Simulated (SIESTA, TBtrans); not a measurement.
# Transport through 2,6-naphthalenedithiolate between adatoms on two Au(111) faces, 3 x 3 cell

Aim: how much does the transmission of 2,6-naphthalenedithiolate between adatoms on two Au(111) faces, 3 x 3 cell hang on the level of theory, and what does each level cost? The current runs along the third cell vector; the first and last atoms are layers of the leads.

Method: PBE, numerical atomic orbitals (DZP), PseudoDojo norm-conserving files converted to PSML; other levels are named step by step, in the first sound run; inputs show where later runs differ, in SIESTA 5.4.2 and TBtrans 5.4.2.

### Step 1. The structure

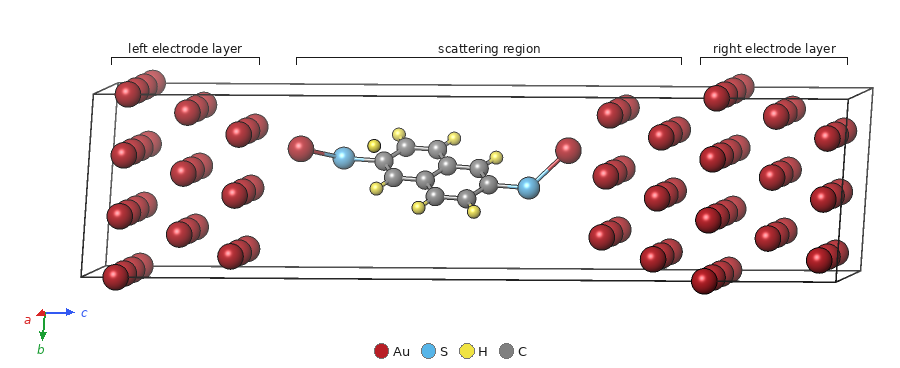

The starting structure, seen from the side, with the c axis across the page (gold red, sulfur blue, hydrogen yellow, carbon grey). Bonds to atoms that aren't drawn are left out. Some periodic images of atoms are drawn too.

The cell holds 92 atoms: 74 Au, 2 S, 6 H and 10 C. Its edges and angles: a = 8.846 Å, b = 8.846 Å, c = 32.810 Å, α = 90.0°, β = 90.0°, γ = 60.0°. Regions: left electrode layer, 27 atoms (27 Au); scattering region, 38 atoms (20 Au, 2 S, 6 H and 10 C); right electrode layer, 27 atoms (27 Au). The structure's axis is c.

### Step 2. One principal layer of the lead

First the electrode alone: a periodic run of one principal layer, saved for the self-energies. Its Fermi level is the reference for all that follows.

Contents of ELEC.fdf:

```
SystemLabel ELEC
NumberOfAtoms 27
NumberOfSpecies 4
%block ChemicalSpeciesLabel
  1 79 Au
  2 16 S
  3 1 H
  4 6 C
%endblock ChemicalSpeciesLabel
LatticeConstant 1.0 Ang
%block LatticeVectors
  8.845906 0.000000 0.000000
  4.422953 7.660779 0.000000
  0.000000 0.000000 7.222652
%endblock LatticeVectors
AtomicCoordinatesFormat Ang
%block AtomicCoordinatesAndAtomicSpecies
  0.000000 0.000000 1.203775 1
  1.474318 2.553593 1.203775 1
  2.948635 5.107186 1.203775 1
  2.948635 0.000000 1.203775 1
  4.422953 2.553593 1.203775 1
  5.897271 5.107186 1.203775 1
  5.897271 0.000000 1.203775 1
  7.371588 2.553593 1.203775 1
  8.845906 5.107186 1.203775 1
  1.474318 0.851198 3.611326 1
  2.948635 3.404791 3.611326 1
  4.422953 5.958384 3.611326 1
  4.422953 0.851198 3.611326 1
  5.897271 3.404791 3.611326 1
  7.371588 5.958384 3.611326 1
  7.371588 0.851198 3.611326 1
  8.845906 3.404791 3.611326 1
  10.320223 5.958384 3.611326 1
  2.948635 1.702395 6.018877 1
  4.422953 4.255988 6.018877 1
  5.897271 6.809581 6.018877 1
  5.897271 1.702395 6.018877 1
  7.371588 4.255988 6.018877 1
  8.845906 6.809581 6.018877 1
  8.845906 1.702395 6.018877 1
  10.320223 4.255988 6.018877 1
  11.794541 6.809581 6.018877 1
%endblock AtomicCoordinatesAndAtomicSpecies
XC.Functional GGA
XC.Authors PBE
PAO.BasisSize DZP
PAO.EnergyShift 0.01 Ry
PAO.SplitNorm 0.15
Mesh.Cutoff 300 Ry
ElectronicTemperature 300 K
Spin non-polarized
MaxSCFIterations 200
SCF.MustConverge true
SCF.DM.Tolerance 0.0001
SCF.H.Tolerance 0.001 eV
SCF.Mixer.Method Pulay
SCF.Mixer.Weight 0.05
SCF.Mixer.History 10
WriteMullikenPop 1
%block kgrid.MonkhorstPack
  4 0 0 0.0
  0 4 0 0.0
  0 0 14 0.0
%endblock kgrid.MonkhorstPack
Diag.ParallelOverK true
TS.HS.Save true
TS.DE.Save true
```

Run with:

```sh
OMP_NUM_THREADS=1 mpirun -n 4 siesta ELEC.fdf > dzp.lead.out
```

The log of the run:

```text
[set-up: chosen lines alone; mixer, timer, moment and ruler lines and repeats of a warning are left out throughout]
                           *  WELCOME TO SIESTA  *
reinit: Reading from file ELEC.fdf
reinit: System Label: ELEC
Semicore shell(s) with  8 electrons included in the valence for Au
%block PAO.Basis                 # Define Basis set
# WARNING: This information might be incomplete!
Au                    5                    # Species label, number of l-shells
 n=5   0   1                         # n, l, Nzeta
   2.437
   1.000
 n=6   0   2                         # n, l, Nzeta
   6.130      4.444
   1.000      1.000
 n=5   1   1                         # n, l, Nzeta
   2.867
   1.000
 n=6   1   1                         # n, l, Nzeta
   6.130
   1.000
 n=5   2   2                         # n, l, Nzeta
   4.668      3.122
   1.000      1.000
S                     2                    # Species label, number of l-shells
 n=3   0   2                         # n, l, Nzeta
   4.449      3.085
   1.000      1.000
 n=3   1   2 P   1                   # n, l, Nzeta, Polarization, NzetaPol
   5.501      3.851
   1.000      1.000
H                     1                    # Species label, number of l-shells
 n=1   0   2 P   1                   # n, l, Nzeta, Polarization, NzetaPol
   5.233      3.529
   1.000      1.000
C                     2                    # Species label, number of l-shells
 n=2   0   2                         # n, l, Nzeta
   4.484      3.048
   1.000      1.000
 n=2   1   2 P   1                   # n, l, Nzeta, Polarization, NzetaPol
   5.436      3.692
   1.000      1.000
%endblock PAO.Basis
siesta: System type = bulk
initatomlists: Number of atoms, orbitals, and projectors:     27   513   675
redata: Spin configuration                          = none
redata: Mesh Cutoff                                 =   300.0000 Ry
redata: Max. number of SCF Iter                     =      200
Total number of electrons:   513.000000
siesta: k-grid: Number of k-points = 124
Attempting to read DM from file... Failed...
InitMesh: MESH = 80 x 80 x 80 = 512000
InitMesh: Mesh cutoff (required, used) =   300.000   301.395 Ry
[...]
iscf     Eharris(eV)        E_KS(eV)     FreeEng(eV)     dDmax    Ef(eV) dHmax(eV)
   scf:    1  -108627.005085  -108759.407909  -108759.448964  1.796324  0.653290 11.994354
   scf:    2  -108798.777836  -108779.452378  -108779.488144  0.102115  0.378191 10.612743
   scf:    3  -108880.735139  -108849.945371  -108849.964465  0.660068 -1.448376  0.142286
   scf:    4  -108849.634711  -108849.823436  -108849.842462  0.023311 -1.532359  0.323848
   scf:    5  -108850.010333  -108849.955960  -108849.975327  0.023031 -1.576852  0.017772
   scf:    6  -108849.952146  -108849.954260  -108849.973635  0.001947 -1.564589  0.047842
   scf:    7  -108849.957882  -108849.956253  -108849.975537  0.001714 -1.565677  0.022636
   scf:    8  -108849.956871  -108849.956821  -108849.976017  0.002045 -1.568206  0.010495
mix: Pulay -- inversion failed, > SVD [rank/size] 3 / 7
   scf:    9  -108849.956893  -108849.956868  -108849.976076  0.000442 -1.566187  0.001778
   scf:   10  -108849.956864  -108849.956866  -108849.976079  0.000090 -1.566223  0.000473
SCF Convergence by DM+H criterion
max |DM_out - DM_in|         :     0.0000899296
max |H_out - H_in|      (eV) :     0.0004730189
SCF cycle converged after 10 iterations
[...]
siesta: E_KS(eV) =          -108849.9569
[...]
Max    0.017453    constrained
[...]
siesta: Final energy (eV):
siesta:  Band Struct. =  -16898.982549
siesta:       Kinetic =   31191.780470
siesta:       Hartree =   19979.681488
siesta:         Edftu =       0.000000
siesta:       Eso     =       0.000000
siesta:    Ext. field =       0.000000
siesta:         Exch. =  -18010.371969
siesta:         Corr. =   -1113.691169
siesta:     Bulk bias =       0.000000
siesta:   Exch.-corr. =  -19124.063138
siesta:  Ion-electron =  -74327.798215
siesta:       Ion-ion =  -66569.557471
siesta:       Ekinion =       0.000000
siesta: D3 dispersion =       0.000000
siesta:         Total = -108849.956866
siesta:         Fermi =      -1.566223
[...]
WARNING: BASIS_ENTHALPY and BASIS_HARRIS_ENTHALPY files are deprecated. They will be removed in future releases.
[...]
Mulliken Atomic Populations:
Atom #   charge [q] valence [e]  Species
     1    -0.000243   19.000243  Au
     2     0.000006   18.999994  Au
     3     0.000006   18.999994  Au
     4     0.000006   18.999994  Au
     5     0.000020   18.999980  Au
     6     0.000006   18.999994  Au
     7     0.000006   18.999994  Au
     8     0.000006   18.999994  Au
     9    -0.000070   19.000070  Au
    10     0.000094   18.999906  Au
    11     0.000011   18.999989  Au
    12     0.000094   18.999906  Au
    13     0.000011   18.999989  Au
    14     0.000011   18.999989  Au
    15     0.000065   18.999935  Au
    16     0.000094   18.999906  Au
    17     0.000065   18.999935  Au
    18     0.000065   18.999935  Au
    19    -0.000007   19.000007  Au
    20    -0.000007   19.000007  Au
    21    -0.000100   19.000100  Au
    22    -0.000007   19.000007  Au
    23     0.000023   18.999977  Au
    24     0.000023   18.999977  Au
    25    -0.000100   19.000100  Au
    26     0.000022   18.999978  Au
    27    -0.000100   19.000100  Au
--------------------
 Total     0.000000
[...]
Job completed
Job completed
```

The job ended after 3.2 min (4 MPI ranks of Arm Neoverse V1, shared host; peak memory 1.1 GiB).

Numbers from this step:

| Quantity | Value |
| --- | --- |
| free energy | -108849.9761 eV |
| Fermi energy | -1.566 eV |
| orbitals | 513 |
| largest coupling past the next principal layer | 0 eV |

SIESTA lists orbital radii in bohr. The longest on the lead's atoms, 6.13 bohr, is 3.24 Å, so two such orbitals overlap up to 6.49 Å; the nearest atoms of layers two apart are 9.78 Å apart. The projectors of the pseudopotentials let the Hamiltonian reach a little farther than the overlap.

A principal layer may touch only the next one. The stored Hamiltonian has no element past the next layer.

### Step 3. Self-consistent junction, 0 V, case PBE, DZP

This step: PBE, numerical atomic orbitals (DZP), PseudoDojo norm-conserving files converted to PSML; periodic run of the junction (SIESTA 5.4.2).

The junction runs as a periodic cell, and its Hamiltonian is saved for the transmission.

Contents of DEV.fdf:

```
SystemLabel DEV
NumberOfAtoms 92
NumberOfSpecies 4
%block ChemicalSpeciesLabel
  1 79 Au
  2 16 S
  3 1 H
  4 6 C
%endblock ChemicalSpeciesLabel
LatticeConstant 1.0 Ang
%block LatticeVectors
  8.845906 0.000000 0.000000
  4.422953 7.660779 0.000000
  0.000000 0.000000 32.809873
%endblock LatticeVectors
AtomicCoordinatesFormat Ang
%block AtomicCoordinatesAndAtomicSpecies
  0.000000 0.000000 1.203775 1
  1.474318 2.553593 1.203775 1
  2.948635 5.107186 1.203775 1
  2.948635 0.000000 1.203775 1
  4.422953 2.553593 1.203775 1
  5.897271 5.107186 1.203775 1
  5.897271 0.000000 1.203775 1
  7.371588 2.553593 1.203775 1
  8.845906 5.107186 1.203775 1
  1.474318 0.851198 3.611326 1
  2.948635 3.404791 3.611326 1
  4.422953 5.958384 3.611326 1
  4.422953 0.851198 3.611326 1
  5.897271 3.404791 3.611326 1
  7.371588 5.958384 3.611326 1
  7.371588 0.851198 3.611326 1
  8.845906 3.404791 3.611326 1
  10.320223 5.958384 3.611326 1
  2.948635 1.702395 6.018877 1
  4.422953 4.255988 6.018877 1
  5.897271 6.809581 6.018877 1
  5.897271 1.702395 6.018877 1
  7.371588 4.255988 6.018877 1
  8.845906 6.809581 6.018877 1
  8.845906 1.702395 6.018877 1
  10.320223 4.255988 6.018877 1
  11.794541 6.809581 6.018877 1
  4.422953 2.553593 8.185672 1
  2.844355 3.028490 9.860450 2
  4.903204 4.223056 11.524733 3
[... 56 atom lines left out ...]
  5.897271 1.702395 31.606098 1
  7.371588 4.255988 31.606098 1
  8.845906 6.809581 31.606098 1
  8.845906 1.702395 31.606098 1
  10.320223 4.255988 31.606098 1
  11.794541 6.809581 31.606098 1
%endblock AtomicCoordinatesAndAtomicSpecies
XC.Functional GGA
XC.Authors PBE
PAO.BasisSize DZP
PAO.EnergyShift 0.01 Ry
PAO.SplitNorm 0.15
Mesh.Cutoff 300 Ry
ElectronicTemperature 300 K
Spin non-polarized
MaxSCFIterations 200
SCF.MustConverge true
SCF.DM.Tolerance 0.0001
SCF.H.Tolerance 0.001 eV
SCF.Mixer.Method Pulay
SCF.Mixer.Weight 0.05
SCF.Mixer.History 10
WriteMullikenPop 1
%block kgrid.MonkhorstPack
  4 0 0 0.0
  0 4 0 0.0
  0 0 2 0.0
%endblock kgrid.MonkhorstPack
%block TS.Elecs
  Left
  Right
%endblock TS.Elecs
%block TS.Elec.Left
  HS ELEC.TSHS
  chemical-potential Left
  semi-inf-direction -A3
  electrode-position 1
  bulk false
  Eta 0.0001 eV
  Out-of-core true
  tbt.Out-of-core false
%endblock TS.Elec.Left
%block TS.Elec.Right
  HS ELEC.TSHS
  chemical-potential Right
  semi-inf-direction +A3
  electrode-position end -1
  bulk false
  Eta 0.0001 eV
  Out-of-core true
  tbt.Out-of-core false
%endblock TS.Elec.Right
%block TS.ChemPots
  Left
  Right
%endblock TS.ChemPots
%block TS.ChemPot.Left
  mu V/2
  contour.eq
    begin
      C-Left
      T-Left
    end
%endblock TS.ChemPot.Left
%block TS.Contour.C-Left
  part circle
  from -130.0 eV + V/2 to -10 kT + V/2
  points 40
  method g-legendre
%endblock TS.Contour.C-Left
%block TS.Contour.T-Left
  part tail
  from prev to inf
  points 10
  method g-fermi
%endblock TS.Contour.T-Left
%block TS.ChemPot.Right
  mu -V/2
  contour.eq
    begin
      C-Right
      T-Right
    end
%endblock TS.ChemPot.Right
%block TS.Contour.C-Right
  part circle
  from -130.0 eV - V/2 to -10 kT - V/2
  points 40
  method g-legendre
%endblock TS.Contour.C-Right
%block TS.Contour.T-Right
  part tail
  from prev to inf
  points 10
  method g-fermi
%endblock TS.Contour.T-Right
TS.Elecs.Neglect.Principal true
TS.Contours.Eq.Pole 2.5 eV
%block TS.Contours.nEq
  neq
%endblock TS.Contours.nEq
%block TS.Contour.nEq.neq
  part line
  from -|V|/2 - 5 kT to |V|/2 + 5 kT
  delta 0.02 eV
  method mid-rule
%endblock TS.Contour.nEq.neq
SaveElectrostaticPotential true
DM.UseSaveDM true
SolutionMethod diagon
TS.HS.Save true
```

Run with:

```sh
OMP_NUM_THREADS=1 mpirun -n 4 siesta DEV.fdf > dzp.scf0.out
```

The log of the run:

```text
[set-up: chosen lines alone; mixer, timer, moment and ruler lines and repeats of a warning are left out throughout]
                           *  WELCOME TO SIESTA  *
reinit: Reading from file DEV.fdf
reinit: System Label: DEV
Semicore shell(s) with  8 electrons included in the valence for Au
# WARNING: This information might be incomplete!
siesta: System type = bulk
initatomlists: Number of atoms, orbitals, and projectors:     92  1592  1996
redata: Spin configuration                          = none
redata: Mesh Cutoff                                 =   300.0000 Ry
redata: Max. number of SCF Iter                     =      200
Total number of electrons:  1464.000000
siesta: k-grid: Number of k-points = 23
Attempting to read DM from file... Failed...
InitMesh: MESH = 80 x 80 x 360 = 2304000
InitMesh: Mesh cutoff (required, used) =   300.000   301.395 Ry
[...]
iscf     Eharris(eV)        E_KS(eV)     FreeEng(eV)     dDmax    Ef(eV) dHmax(eV)
   scf:    1  -296605.986040  -299265.754867  -299265.813328  1.900955  0.019695120.238157
   scf:    2  -287251.541549  -296858.781253  -296858.874262  1.920351 -1.272564186.155026
   scf:    3  -298866.238657  -300321.974109  -300322.056527  1.707862 -1.054263 48.067114
   scf:    4  -300590.686896  -300478.628969  -300478.725111  0.208192 -1.516165 25.005497
   scf:    5  -300631.066303  -300568.588189  -300568.702185  0.236979 -2.118268  8.397158
   scf:    6  -300120.099293  -300461.273149  -300461.342352  1.319963 -2.880410 45.310745
   scf:    7  -300644.823391  -300564.410868  -300564.504555  0.203099 -2.862235 29.155570
   scf:    8  -300492.721410  -300530.173692  -300530.269109  0.122250 -2.859133 35.064761
   scf:    9  -300354.907435  -300449.231128  -300449.295972  0.131706 -2.965851 47.948655
   scf:   10  -300659.127234  -300578.702613  -300578.775428  0.962778 -3.077451 33.433861
   scf:   11  -300666.537996  -300633.087001  -300633.148213  0.149838 -2.997655 14.851825
   scf:   12  -300630.895424  -300632.024547  -300632.087165  0.022119 -2.999711 15.577151
   scf:   13  -300604.346191  -300619.388711  -300619.471277  0.061667 -2.985938 20.907569
   scf:   14  -300632.731818  -300643.884155  -300643.948494  0.253756 -2.851209  5.364949
   scf:   15  -300646.273818  -300645.259023  -300645.327717  0.049270 -2.873388  3.076377
   scf:   16  -300643.365221  -300644.420488  -300644.487386  0.033025 -2.845261  4.960952
   scf:   17  -300643.316729  -300645.308720  -300645.383271  0.172056 -2.900310  3.895965
   scf:   18  -300644.505940  -300645.385564  -300645.456657  0.102469 -2.894632  2.479003
   scf:   19  -300639.857775  -300644.220274  -300644.291974  0.137271 -2.876421  5.465591
   scf:   20  -300644.784516  -300645.950299  -300646.020610  0.160816 -2.841686  1.638467
   scf:   21  -300646.053641  -300646.005780  -300646.076169  0.005594 -2.843318  1.459700
   scf:   22  -300646.170182  -300646.149173  -300646.221538  0.038550 -2.851440  0.346822
   scf:   23  -300645.246440  -300645.860051  -300645.934105  0.069120 -2.845636  1.937434
   scf:   24  -300645.702351  -300646.104786  -300646.176156  0.091768 -2.835208  0.890101
   scf:   25  -300646.175200  -300646.173012  -300646.245851  0.031680 -2.835444  0.084143
   scf:   26  -300646.172625  -300646.173090  -300646.246053  0.002593 -2.837027  0.099724
   scf:   27  -300646.171794  -300646.173956  -300646.246826  0.004659 -2.837780  0.109490
   scf:   28  -300646.156852  -300646.170405  -300646.243748  0.012411 -2.839892  0.236694
   scf:   29  -300646.170148  -300646.174823  -300646.247858  0.010435 -2.839128  0.103470
   scf:   30  -300646.175181  -300646.175517  -300646.248727  0.004098 -2.840436  0.023673
   scf:   31  -300646.175605  -300646.175601  -300646.248837  0.000484 -2.841716  0.011909
   scf:   32  -300646.175480  -300646.175567  -300646.248841  0.000959 -2.842239  0.016825
   scf:   33  -300646.175621  -300646.175604  -300646.248873  0.000305 -2.842841  0.002648
   scf:   34  -300646.175602  -300646.175603  -300646.248877  0.000121 -2.843175  0.001829
   scf:   35  -300646.175597  -300646.175600  -300646.248879  0.000091 -2.843393  0.001781
   scf:   36  -300646.175595  -300646.175598  -300646.248880  0.000039 -2.843483  0.001287
   scf:   37  -300646.175595  -300646.175597  -300646.248880  0.000017 -2.843529  0.000853
SCF Convergence by DM+H criterion
max |DM_out - DM_in|         :     0.0000170202
max |H_out - H_in|      (eV) :     0.0008532070
SCF cycle converged after 37 iterations
[...]
siesta: E_KS(eV) =          -300646.1756
[...]
Max    2.204701    constrained
[...]
[... cut ...]
[...]
siesta: Final energy (eV):
siesta:  Band Struct. =  -48541.413449
siesta:       Kinetic =   86928.524754
siesta:       Hartree = 1024186.284525
siesta:         Edftu =       0.000000
siesta:       Eso     =       0.000000
siesta:    Ext. field =       0.000000
siesta:         Exch. =  -50102.998745
siesta:         Corr. =   -3113.927676
siesta:     Bulk bias =       0.000000
siesta:   Exch.-corr. =  -53216.926421
siesta:  Ion-electron =-2145372.475061
siesta:       Ion-ion =  786828.416606
siesta:       Ekinion =       0.000000
siesta: D3 dispersion =       0.000000
siesta:         Total = -300646.175597
siesta:         Fermi =      -2.843529
[...]
WARNING: BASIS_ENTHALPY and BASIS_HARRIS_ENTHALPY files are deprecated. They will be removed in future releases.
[...]
dhscf: Vacuum level (max, mean) =    1.905273    1.680385 eV
[...]
Job completed
Job completed
```

The job ended after 67 min (4 MPI ranks; peak memory 1.8 GiB).

Numbers from this step:

- free energy: -300646.2489 eV
- Fermi energy: -2.844 eV
- orbitals: 1592

This run is periodic; the leads' self-energies come in only at the next step. The largest force on an atom between the electrode layers is 2.6 eV/Å, so this geometry lies well off its minimum at this level.

(Continued in part 2 of 2.)

[Logs are printed without paths, hosts, clocks, repeated set-up lines and the standing remarks that a program may print on its own settings, such as how far it seeks lower states.]

[Hosts, paths, dates, database ids (printed as entryN), source tags and the programs' standing remarks are cut or masked in the printed files.]

[The hand estimate by Mott's formula is printed only where it lies within 25 % of the full integral.]
